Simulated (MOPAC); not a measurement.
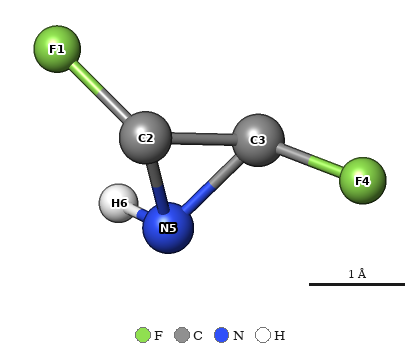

The input geometry (ball-and-stick view, seen at a tilt; atoms are numbered from 1 in the order of the input). Bond lengths as drawn: C–C 1.34 Å, C–F 1.35 Å, C–N 1.37 Å and H–N 1.02 Å.

# Geometry relaxation of C₂HF₂N (part 1 of 2)

System: C₂HF₂N.
Method: PM6-D3, closed shell, dispersion D3, COSMO solvent methanol (MOPAC 23.2.5).

The run did not end well.

Output:
```
MOPAC v23.2.5
PM6-D3 CALCULATION RESULTS

 *  PM6-D3     - CORRECT DISPERSION USING D3 METHOD
 *  SINGLET    - SPIN STATE DEFINED AS A SINGLET
 *  MOZYME     - USE LOCALIZED M.O.s IN SOLVING THE SCF EQUATIONS
 *  EPS=32.6   - USE COSMO IMPLICIT SOLVATION MODEL
 *  BFGS       - USE THE BFGS GEOMETRY OPTIMIZER
 *  THREADS=1  - MULTI-THREADING NOT USED
 *  CYCLES=    - DO A MAXIMUM OF 200 STEPS
 *  GNORM      - EXIT WHEN GRADIENT NORM DROPS BELOW 0.050
 *  RELSCF     - DEFAULT SCF CRITERION MULTIPLIED BY 10.0000
 *              (DEFAULT SCF CRITERION = 0.00100)
 *  AUX        - OUTPUT AUXILIARY INFORMATION
SINGLET EPS=32.6 BFGS MOZYME RELSCF=10 GNORM=0.05 CYCLES=200 PM6-D3 AUX(PRECISION=6) T=10M THREADS=1

   ATOM   CHEMICAL          X               Y               Z
  NUMBER   SYMBOL      (ANGSTROMS)     (ANGSTROMS)     (ANGSTROMS)

     1       F          1.80815000  *   0.25463000  *  -0.30137000  *
     2       C          2.93926000  *   0.61310000  *   0.33944000  *
     3       C          4.07723000  *   0.85104000  *  -0.31850000  *
     4       F          4.95123000  *   1.77346000  *   0.13240000  *
     5       N          3.94691000  *  -0.31655000  *   0.37904000  *
     6       H          3.67006000  *  -1.10008000  *  -0.20648000  *

          CARTESIAN COORDINATES

    NO.       ATOM           X           Y           Z

     1         F          1.8081      0.2546     -0.3014
     2         C          2.9393      0.6131      0.3394
     3         C          4.0772      0.8510     -0.3185
     4         F          4.9512      1.7735      0.1324
     5         N          3.9469     -0.3166      0.3790
     6         H          3.6701     -1.1001     -0.2065

           Empirical Formula: C2 H N F2  =     6 atoms

      MOLECULAR POINT GROUP   :   C1

 SINGLET STATE CALCULATION

          NO CHARGES FOUND.

          COMPUTED CHARGE ON SYSTEM: +0

          Geometry optimization using BFGS
  SCF CRITERION =    0.1000
 CYCLE:     1 TIME:   0.012 TIME LEFT: 10.00M  GRAD.:   135.768 HEAT:  34.28505
 CYCLE:     2 TIME:   0.016 TIME LEFT: 10.00M  GRAD.:   132.019 HEAT:  29.23762
 CYCLE:     3 TIME:   0.012 TIME LEFT: 10.00M  GRAD.:   130.797 HEAT:  23.94624
 CYCLE:     4 TIME:   0.012 TIME LEFT: 10.00M  GRAD.:    63.025 HEAT:  17.78075
 CYCLE:     5 TIME:   0.023 TIME LEFT: 10.00M  GRAD.:    39.693 HEAT:  14.36332
 CYCLE:     6 TIME:   0.020 TIME LEFT: 10.00M  GRAD.:   126.510 HEAT:  11.25358
 CYCLE:     7 TIME:   0.008 TIME LEFT: 10.00M  GRAD.:    57.862 HEAT:  11.04234
 CYCLE:     8 TIME:   0.008 TIME LEFT: 10.00M  GRAD.:    44.156 HEAT:  10.56231
 CYCLE:     9 TIME:   0.008 TIME LEFT: 10.00M  GRAD.:    49.818 HEAT:  9.960296
 CYCLE:    10 TIME:   0.008 TIME LEFT: 10.00M  GRAD.:    23.212 HEAT:  9.717151
 CYCLE:    11 TIME:   0.012 TIME LEFT: 10.00M  GRAD.:     9.968 HEAT:  9.507729
 CYCLE:    12 TIME:   0.008 TIME LEFT: 10.00M  GRAD.:     6.921 HEAT:  9.337951
 CYCLE:    13 TIME:   0.012 TIME LEFT: 10.00M  GRAD.:     9.519 HEAT:  9.164282
 CYCLE:    14 TIME:   0.008 TIME LEFT: 10.00M  GRAD.:     5.690 HEAT:  9.147415
 CYCLE:    15 TIME:   0.012 TIME LEFT: 10.00M  GRAD.:    12.416 HEAT:  9.131152
 CYCLE:    16 TIME:   0.016 TIME LEFT: 10.00M  GRAD.:    15.826 HEAT:  9.129503
 CYCLE:    17 TIME:   0.023 TIME LEFT: 10.00M  GRAD.:    14.608 HEAT:  9.125840
 CYCLE:    18 TIME:   0.008 TIME LEFT: 10.00M  GRAD.:    10.443 HEAT:  9.117238
 CYCLE:    19 TIME:   0.012 TIME LEFT: 10.00M  GRAD.:     6.899 HEAT:  9.108481
 CYCLE:    20 TIME:   0.008 TIME LEFT: 10.00M  GRAD.:     6.186 HEAT:  9.107820
 CYCLE:    21 TIME:   0.020 TIME LEFT: 10.00M  GRAD.:     6.286 HEAT:  9.107798
 CYCLE:    22 TIME:   0.012 TIME LEFT: 10.00M  GRAD.:     6.326 HEAT:  9.107585
 CYCLE:    23 TIME:   0.008 TIME LEFT:  9.99M  GRAD.:     5.596 HEAT:  9.106516
 CYCLE:    24 TIME:   0.023 TIME LEFT:  9.99M  GRAD.:     6.042 HEAT:  9.105997

                    NO POINT LOWER IN ENERGY THAN THE STARTING POINT
                    COULD BE FOUND IN THE LINE MINIMIZATION
 CYCLE:    25 TIME:   0.039 TIME LEFT:  9.99M  GRAD.:     5.938 HEAT:  9.105997
 CYCLE:    26 TIME:   0.012 TIME LEFT:  9.99M  GRAD.:    11.585 HEAT:  9.099765
 CYCLE:    27 TIME:   0.004 TIME LEFT:  9.99M  GRAD.:     9.831 HEAT:  9.085301
 CYCLE:    28 TIME:   0.012 TIME LEFT:  9.99M  GRAD.:     5.833 HEAT:  9.083344
 CYCLE:    29 TIME:   0.008 TIME LEFT:  9.99M  GRAD.:    10.045 HEAT:  9.068395
 CYCLE:    30 TIME:   0.023 TIME LEFT:  9.99M  GRAD.:     8.438 HEAT:  9.055484
 CYCLE:    31 TIME:   0.012 TIME LEFT:  9.99M  GRAD.:     5.516 HEAT:  9.053046
 CYCLE:    32 TIME:   0.012 TIME LEFT:  9.99M  GRAD.:     3.908 HEAT:  9.049015
 CYCLE:    33 TIME:   0.008 TIME LEFT:  9.99M  GRAD.:     3.817 HEAT:  9.042799
 CYCLE:    34 TIME:   0.008 TIME LEFT:  9.99M  GRAD.:     3.926 HEAT:  9.035684
 CYCLE:    35 TIME:   0.008 TIME LEFT:  9.99M  GRAD.:     2.670 HEAT:  9.033255
 CYCLE:    36 TIME:   0.012 TIME LEFT:  9.99M  GRAD.:     5.071 HEAT:  9.028500
 CYCLE:    37 TIME:   0.012 TIME LEFT:  9.99M  GRAD.:     2.765 HEAT:  9.019785
 CYCLE:    38 TIME:   0.008 TIME LEFT:  9.99M  GRAD.:     4.303 HEAT:  9.014200
 CYCLE:    39 TIME:   0.008 TIME LEFT:  9.99M  GRAD.:     2.487 HEAT:  9.012610
 CYCLE:    40 TIME:   0.004 TIME LEFT:  9.99M  GRAD.:     1.807 HEAT:  9.005454
 CYCLE:    41 TIME:   0.008 TIME LEFT:  9.99M  GRAD.:     1.182 HEAT:  9.001993
 CYCLE:    42 TIME:   0.008 TIME LEFT:  9.99M  GRAD.:     0.707 HEAT:  8.977945
 CYCLE:    43 TIME:   0.008 TIME LEFT:  9.99M  GRAD.:     1.151 HEAT:  8.974780
 CYCLE:    44 TIME:   0.008 TIME LEFT:  9.99M  GRAD.:     2.583 HEAT:  8.973453
 CYCLE:    45 TIME:   0.008 TIME LEFT:  9.99M  GRAD.:     2.619 HEAT:  8.973377
 CYCLE:    46 TIME:   0.008 TIME LEFT:  9.99M  GRAD.:     2.714 HEAT:  8.973268
 CYCLE:    47 TIME:   0.020 TIME LEFT:  9.99M  GRAD.:     2.750 HEAT:  8.973258
 CYCLE:    48 TIME:   0.020 TIME LEFT:  9.99M  GRAD.:     2.771 HEAT:  8.973240
 CYCLE:    49 TIME:   0.023 TIME LEFT:  9.99M  GRAD.:     2.777 HEAT:  8.973240
 CYCLE:    50 TIME:   0.023 TIME LEFT:  9.99M  GRAD.:     2.779 HEAT:  8.973239
 CYCLE:    51 TIME:   0.027 TIME LEFT:  9.99M  GRAD.:     2.779 HEAT:  8.973235
 CYCLE:    52 TIME:   0.027 TIME LEFT:  9.99M  GRAD.:     2.778 HEAT:  8.973233

                    NO POINT LOWER IN ENERGY THAN THE STARTING POINT
                    COULD BE FOUND IN THE LINE MINIMIZATION
 CYCLE:    53 TIME:   0.031 TIME LEFT:  9.99M  GRAD.:     2.778 HEAT:  8.973233
 CYCLE:    54 TIME:   0.020 TIME LEFT:  9.99M  GRAD.:     6.054 HEAT:  8.979638
 CYCLE:    55 TIME:   0.012 TIME LEFT:  9.99M  GRAD.:     4.109 HEAT:  8.974833
 CYCLE:    56 TIME:   0.012 TIME LEFT:  9.99M  GRAD.:     3.358 HEAT:  8.973916
 CYCLE:    57 TIME:   0.016 TIME LEFT:  9.99M  GRAD.:     4.347 HEAT:  8.973722
 CYCLE:    58 TIME:   0.008 TIME LEFT:  9.99M  GRAD.:     3.711 HEAT:  8.973182
 CYCLE:    59 TIME:   0.012 TIME LEFT:  9.99M  GRAD.:     3.648 HEAT:  8.973086
 CYCLE:    60 TIME:   0.008 TIME LEFT:  9.99M  GRAD.:     3.641 HEAT:  8.973067
 CYCLE:    61 TIME:   0.016 TIME LEFT:  9.99M  GRAD.:     3.750 HEAT:  8.973031
 CYCLE:    62 TIME:   0.016 TIME LEFT:  9.99M  GRAD.:     3.788 HEAT:  8.973025
 CYCLE:    63 TIME:   0.020 TIME LEFT:  9.99M  GRAD.:     3.853 HEAT:  8.973018
 CYCLE:    64 TIME:   0.016 TIME LEFT:  9.99M  GRAD.:     3.850 HEAT:  8.973016
 CYCLE:    65 TIME:   0.012 TIME LEFT:  9.99M  GRAD.:     3.789 HEAT:  8.973014
 CYCLE:    66 TIME:   0.008 TIME LEFT:  9.98M  GRAD.:     3.702 HEAT:  8.972979

                    NO POINT LOWER IN ENERGY THAN THE STARTING POINT
                    COULD BE FOUND IN THE LINE MINIMIZATION
 CYCLE:    67 TIME:   0.051 TIME LEFT:  9.98M  GRAD.:     3.162 HEAT:  8.972979
 CYCLE:    68 TIME:   0.012 TIME LEFT:  9.98M  GRAD.:     6.825 HEAT:  8.976319
 CYCLE:    69 TIME:   0.008 TIME LEFT:  9.98M  GRAD.:     4.978 HEAT:  8.974025
 CYCLE:    70 TIME:   0.004 TIME LEFT:  9.98M  GRAD.:     3.767 HEAT:  8.970665
 CYCLE:    71 TIME:   0.012 TIME LEFT:  9.98M  GRAD.:     3.964 HEAT:  8.970457
 CYCLE:    72 TIME:   0.008 TIME LEFT:  9.98M  GRAD.:     3.901 HEAT:  8.970392
 CYCLE:    73 TIME:   0.012 TIME LEFT:  9.98M  GRAD.:     3.819 HEAT:  8.970384
 CYCLE:    74 TIME:   0.020 TIME LEFT:  9.98M  GRAD.:     3.882 HEAT:  8.970381
 CYCLE:    75 TIME:   0.020 TIME LEFT:  9.98M  GRAD.:     3.720 HEAT:  8.970354
 CYCLE:    76 TIME:   0.020 TIME LEFT:  9.98M  GRAD.:     3.629 HEAT:  8.970275
 CYCLE:    77 TIME:   0.012 TIME LEFT:  9.98M  GRAD.:     3.755 HEAT:  8.970268
 CYCLE:    78 TIME:   0.016 TIME LEFT:  9.98M  GRAD.:     3.740 HEAT:  8.970239
 CYCLE:    79 TIME:   0.023 TIME LEFT:  9.98M  GRAD.:     3.684 HEAT:  8.970192
 CYCLE:    80 TIME:   0.008 TIME LEFT:  9.98M  GRAD.:     3.112 HEAT:  8.969834
 CYCLE:    81 TIME:   0.020 TIME LEFT:  9.98M  GRAD.:     2.875 HEAT:  8.969421
 CYCLE:    82 TIME:   0.008 TIME LEFT:  9.98M  GRAD.:     2.893 HEAT:  8.969350
 CYCLE:    83 TIME:   0.008 TIME LEFT:  9.98M  GRAD.:     2.840 HEAT:  8.969188
 CYCLE:    84 TIME:   0.008 TIME LEFT:  9.98M  GRAD.:     2.827 HEAT:  8.968923
 CYCLE:    85 TIME:   0.008 TIME LEFT:  9.98M  GRAD.:     2.877 HEAT:  8.968812
 CYCLE:    86 TIME:   0.008 TIME LEFT:  9.98M  GRAD.:     2.862 HEAT:  8.968700
 CYCLE:    87 TIME:   0.012 TIME LEFT:  9.98M  GRAD.:     2.782 HEAT:  8.968133
 CYCLE:    88 TIME:   0.016 TIME LEFT:  9.98M  GRAD.:     2.818 HEAT:  8.968076
 CYCLE:    89 TIME:   0.016 TIME LEFT:  9.98M  GRAD.:     2.848 HEAT:  8.968035
 CYCLE:    90 TIME:   0.020 TIME LEFT:  9.98M  GRAD.:     2.843 HEAT:  8.968027
 CYCLE:    91 TIME:   0.008 TIME LEFT:  9.98M  GRAD.:     2.802 HEAT:  8.967983
 CYCLE:    92 TIME:   0.012 TIME LEFT:  9.98M  GRAD.:     2.784 HEAT:  8.967921
 CYCLE:    93 TIME:   0.008 TIME LEFT:  9.98M  GRAD.:     2.785 HEAT:  8.967874
 CYCLE:    94 TIME:   0.016 TIME LEFT:  9.98M  GRAD.:     2.800 HEAT:  8.967858
 CYCLE:    95 TIME:   0.008 TIME LEFT:  9.98M  GRAD.:     2.822 HEAT:  8.967790
 CYCLE:    96 TIME:   0.012 TIME LEFT:  9.98M  GRAD.:     2.823 HEAT:  8.967687
 CYCLE:    97 TIME:   0.008 TIME LEFT:  9.98M  GRAD.:     2.825 HEAT:  8.967681
 CYCLE:    98 TIME:   0.012 TIME LEFT:  9.98M  GRAD.:     2.828 HEAT:  8.967681
 CYCLE:    99 TIME:   0.008 TIME LEFT:  9.98M  GRAD.:     2.828 HEAT:  8.967681
 CYCLE:   100 TIME:   0.012 TIME LEFT:  9.98M  GRAD.:     2.828 HEAT:  8.967681
 CYCLE:   101 TIME:   0.016 TIME LEFT:  9.98M  GRAD.:     2.827 HEAT:  8.967662
 CYCLE:   102 TIME:   0.020 TIME LEFT:  9.98M  GRAD.:     2.825 HEAT:  8.967657

                    NO POINT LOWER IN ENERGY THAN THE STARTING POINT
                    COULD BE FOUND IN THE LINE MINIMIZATION
 CYCLE:   103 TIME:   0.023 TIME LEFT:  9.98M  GRAD.:     2.824 HEAT:  8.967657
 CYCLE:   104 TIME:   0.016 TIME LEFT:  9.98M  GRAD.:     6.242 HEAT:  8.974458
 CYCLE:   105 TIME:   0.008 TIME LEFT:  9.98M  GRAD.:     4.228 HEAT:  8.968390
 CYCLE:   106 TIME:   0.008 TIME LEFT:  9.98M  GRAD.:     3.567 HEAT:  8.967855
 CYCLE:   107 TIME:   0.008 TIME LEFT:  9.98M  GRAD.:     3.437 HEAT:  8.967379
 CYCLE:   108 TIME:   0.008 TIME LEFT:  9.98M  GRAD.:     2.862 HEAT:  8.967268
 CYCLE:   109 TIME:   0.004 TIME LEFT:  9.98M  GRAD.:     2.687 HEAT:  8.967024
 CYCLE:   110 TIME:   0.008 TIME LEFT:  9.98M  GRAD.:     2.604 HEAT:  8.966178
 CYCLE:   111 TIME:   0.008 TIME LEFT:  9.98M  GRAD.:     2.639 HEAT:  8.966095
 CYCLE:   112 TIME:   0.008 TIME LEFT:  9.98M  GRAD.:     2.675 HEAT:  8.965975
 CYCLE:   113 TIME:   0.008 TIME LEFT:  9.98M  GRAD.:     2.710 HEAT:  8.965766
 CYCLE:   114 TIME:   0.004 TIME LEFT:  9.98M  GRAD.:     2.747 HEAT:  8.965495
 CYCLE:   115 TIME:   0.008 TIME LEFT:  9.97M  GRAD.:     2.755 HEAT:  8.964902
 CYCLE:   116 TIME:   0.008 TIME LEFT:  9.97M  GRAD.:     2.806 HEAT:  8.964840
 CYCLE:   117 TIME:   0.012 TIME LEFT:  9.97M  GRAD.:     2.853 HEAT:  8.964712
 CYCLE:   118 TIME:   0.012 TIME LEFT:  9.97M  GRAD.:     2.874 HEAT:  8.964702
 CYCLE:   119 TIME:   0.008 TIME LEFT:  9.97M  GRAD.:     2.885 HEAT:  8.964701
 CYCLE:   120 TIME:   0.008 TIME LEFT:  9.97M  GRAD.:     2.864 HEAT:  8.964697
 CYCLE:   121 TIME:   0.008 TIME LEFT:  9.97M  GRAD.:     2.856 HEAT:  8.964647
 CYCLE:   122 TIME:   0.008 TIME LEFT:  9.97M  GRAD.:     2.846 HEAT:  8.964575
 CYCLE:   123 TIME:   0.008 TIME LEFT:  9.97M  GRAD.:     2.839 HEAT:  8.964496
 CYCLE:   124 TIME:   0.008 TIME LEFT:  9.97M  GRAD.:     2.834 HEAT:  8.964382
 CYCLE:   125 TIME:   0.012 TIME LEFT:  9.97M  GRAD.:     2.840 HEAT:  8.964371
 CYCLE:   126 TIME:   0.008 TIME LEFT:  9.97M  GRAD.:     2.843 HEAT:  8.964370
 CYCLE:   127 TIME:   0.016 TIME LEFT:  9.97M  GRAD.:     2.847 HEAT:  8.964349
 CYCLE:   128 TIME:   0.016 TIME LEFT:  9.97M  GRAD.:     2.862 HEAT:  8.964343
 CYCLE:   129 TIME:   0.020 TIME LEFT:  9.97M  GRAD.:     2.823 HEAT:  8.964336
 CYCLE:   130 TIME:   0.016 TIME LEFT:  9.97M  GRAD.:     2.852 HEAT:  8.964333
```

The MOPAC run behind this (6 atoms in its input) lasted 2.7 s of wall time on one thread of Intel Xeon Platinum 8259CL (Skylake/Cascade Lake). The host was shared, so the time is rough.
